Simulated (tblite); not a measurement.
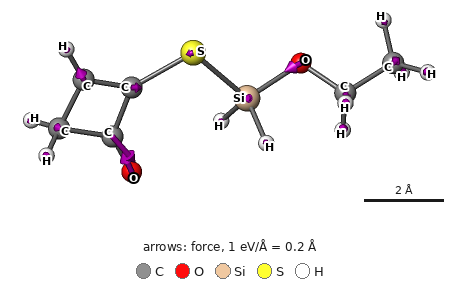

Starting geometry of C$_{6}$H$_{10}$O$_{2}$SSi with the computed forces as purple arrows. Style: ball-and-stick. Shown at a tilt.

Level of theory: tblite 0.8.0, GFN2-xTB geometry optimisation, gas phase. 

> Is this structure relaxed? If not, where do the atoms go?

It isn't relaxed: the largest force vector, on a C atom, is 5.19 eV/Å. The final displacements have little in common with the starting forces (cosine between the two patterns 0.16). An H atom moves most after the best rigid fit: 1.46 Å. Largest moves by element: H 1.46 Å, O 1.15 Å, C 0.55 Å, Si 0.53 Å, S 0.18 Å. Near-neighbour distances that change, for instance: O–Si 1.705 → 1.611 Å, C–S 1.801 → 1.723 Å, C–C 1.485 → 1.538 Å, C–O 1.249 → 1.198 Å. Bond angles that change, for instance: C–O–Si 107.3° → 128.9°, O–Si–S 112.7° → 96.2°, H–Si–H 106.8° → 114.9°. Among other motions, torsion angles change about C–O by about 60°, O–Si by about 55°, C–C by about 30°. After 161 geometry steps the energy has fallen by 1.110 eV. Cost: 1.7 s on 1 thread of Arm Neoverse V1, with other jobs on the host.
